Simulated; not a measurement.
## Run report: CH5Ge (charge −1), single-point calculation

System: CH5Ge, charge −1.
Method: RKS r2SCAN-D4/def2-TZVPPD.

The geometry comes from this level: PBE0-D4/def2-TZVPPD.

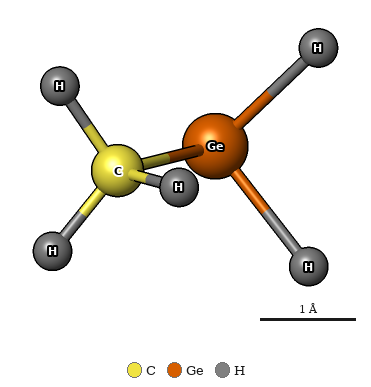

Fig. 1: The structure as given in the input (ball-and-stick view, seen at a tilt). Sticks mark near contacts. Bond lengths as drawn: C–Ge 2.06 Å, C–H 1.09 to 1.10 Å and Ge–H 1.62 Å.

## Input
```yaml
crystal:
  periodic: [false, false, false]
  atoms:
    - { symbol: C, position_ang: [-1.6239923, -0.14100527, 0.56682648] }
    - { symbol: Ge, position_ang: [0.32747767, 0.03529853, -0.06785426] }
    - { symbol: H, position_ang: [-2.24430939, 0.59540726, 0.04496393] }
    - { symbol: H, position_ang: [-2.00315272, -1.1347746, 0.30587278] }
    - { symbol: H, position_ang: [-1.74984831, 0.00386006, 1.6438006] }
    - { symbol: H, position_ang: [0.63105351, 1.39466204, 0.75666892] }
    - { symbol: H, position_ang: [0.95014155, -0.89404802, 1.10196156] }
total_charge: -1
basis:
  gaussian: { orbitals: def2-TZVPPD.json }
hamiltonian:
  xc: r2scan
  dispersion: d4
```

Launched with:
```bash
dft run input.yaml --threads 4 --pin off --max-ram 10240MiB --backend cpu --events-out ev --progress --plain --runs-dir out
```

## The program's output
```
Engine: dft, x86_64-unknown-linux-gnu
Functional definition: r2SCAN
  parameter k0 = 0.174
  parameter k1 = 0.065
  parameter a1 = 4.9479
  exchange = r2scan_x(k0 = k0, k1 = k1, a1 = a1)
  correlation = r2scan_c
842 factors; their error is unknown
mean field evaluation 1: about -57633.8787 eV, gradient 3.5e1 eV
mean field evaluation 2: about -57631.5066 eV, gradient 4.8e1 eV
mean field evaluation 4: about -57636.2672 eV, gradient 1.6e0 eV
mean field evaluation 8: about -57636.2764 eV, gradient 4.2e-2 eV
mean field evaluation 16: about -57636.2585 eV, gradient 3.8e-5 eV
mean field -57636.25854389 eV, -2118.0934342289 hartree, gradient 3.8e-5 eV, S^2 0.000000; 0 other end points of the search recorded, 0 dependent functions left out
reference -57636.25855793 eV, -2118.0934347445 hartree; 22, 22 occupied and 154, 154 virtual orbitals, 842 factors
Total energy: -57636.28839543 eV, -2118.0945312527 hartree
```

## Results in brief

| quantity | value |
| --- | --- |
| outcome | converged |
| total energy | −57636.2884 eV |
| mean-field energy | −57636.2586 eV |
| SCF solution under orbital rotations | stable |
| hardware | 4 threads of Intel Xeon (Sapphire Rapids), 64 GiB of memory available, shared host |
| wall time | 1.3 s (CPU time 4.1 s) |
| peak memory | 0.21 GiB |
